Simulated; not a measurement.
## Electronic structure of SbAs (slab) in real space

Input file:

```
crystal:
  lattice:
    - [3.8235738405, 0.0, 0.0]
    - [-1.9117869203, 3.3113120791, 0.0]
    - [0.0, 0.0, 20.5389611575]
  atoms:
    - { symbol: As, position: [0.3333333333, 0.6666666667, 0.2930761947] }
    - { symbol: Sb, position: [0.6666666667, 0.3333333333, 0.2190957939] }
    - { symbol: As, position: [1.0, 0.5, 0.5730066417] }
    - { symbol: Sb, position: [0.6666666667, 0.8333333333, 0.4990262409] }
basis:
  ecutwfc: 420
kpoints:
  mp_grid: { grid: [9, 9, 1] }
hamiltonian:
  xc: pbe
  dispersion: d3bj
scf:
  occupations: { method: gaussian, width: 0.05 }
output:
  forces: true
  eigenvalues: true
  write_density: true
  write_potential: true
  elf: true
  volumetric_format: npy
efield:
  axis: 3
  dipole_correction: true
  ramp_width: 0.04
```

Command:

```sh
dft run input.yaml --threads 1 --pin off --max-ram 3072MiB --backend cpu --events-out ev --progress --plain --runs-dir out
```

Computed with an electronic-structure code, DFT PBE+D3(BJ), scalar-relativistic, plane waves, PAW.

In a PAW calculation such maps are meaningful between the atoms, not at the nuclei.

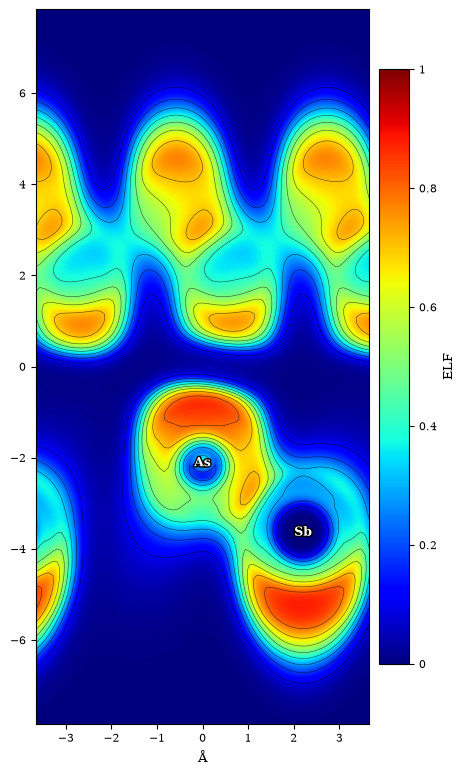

Figure 1. ELF on the (110) plane of the calculation cell, a cut from vacuum to vacuum.

> What do the fields say about this system?

- The plane passes through As and Sb nuclei.
- Sb–As (2.68 Å): the ELF peaks at about 0.75 between the atoms.
- The ELF also peaks beside As, away from the bonds: lone-pair regions.

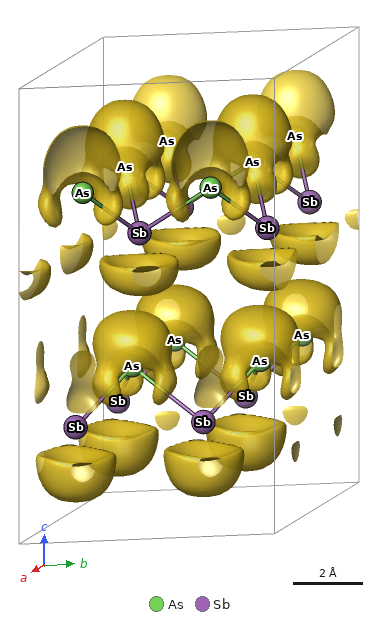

Figure 2. Isosurface of the ELF at 0.65 (yellow), seen slightly off an axis. Core shells and regions of very low density are left out. Sticks mark near contacts.

> What do the ELF domains correspond to?

The surface consists of two regions on As in which the atom's valence shell and bonds are merged and two lobes on Sb, pointing away from the bonds (lone pairs), counted in one cell of 4 atoms. Counts are for one cell; the picture repeats the cell along the surface.

> Does the calculation make it a metal, or give it a gap?

It is gapped, with a Kohn–Sham gap of 1.0 eV on the k-point mesh (the band edges may lie off the mesh, which would make the gap smaller).

Time and hardware: the PBE+D3(BJ) single point behind this (4 atoms in its input) took 24 s of wall time on one thread of Intel Xeon Platinum 8175M (Skylake/Cascade Lake), with a peak memory of 0.55 GiB. The host was shared, and the program was a development build.
